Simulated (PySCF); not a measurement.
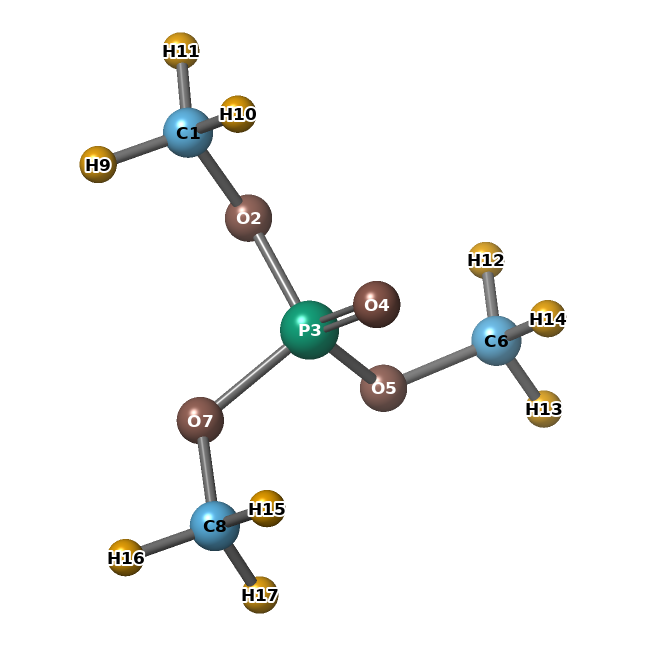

The geometry was computed by an optimisation with PBE0-D3(BJ)/def2-SVP. No frequency run is at hand to confirm it as a minimum. Method: B3LYP/def2-TZVP indirect spin-spin coupling, non-relativistic, gas phase (PySCF 2.14.0). Isotopes: 13C, 1H, 17O, 31P.

Give the spin–spin coupling constants of these pairs, with the number of bonds between them: O2/P3, P3/O5, P3/O4, C1/P3, P3/H13.

```
   pair  bonds apart  J (Hz)
 O2, P3            1   118.5
 P3, O5            1   118.6
 P3, O4            1   228.8
 C1, P3            2    −5.8
P3, H13            3    29.0
```

The B3LYP/def2-TZVP indirect spin-spin coupling run behind this (17 atoms in its input) took 84 s of wall time on one thread of Arm Neoverse V2, with a peak memory of 1.2 GiB. The host was shared, so the time is rough.
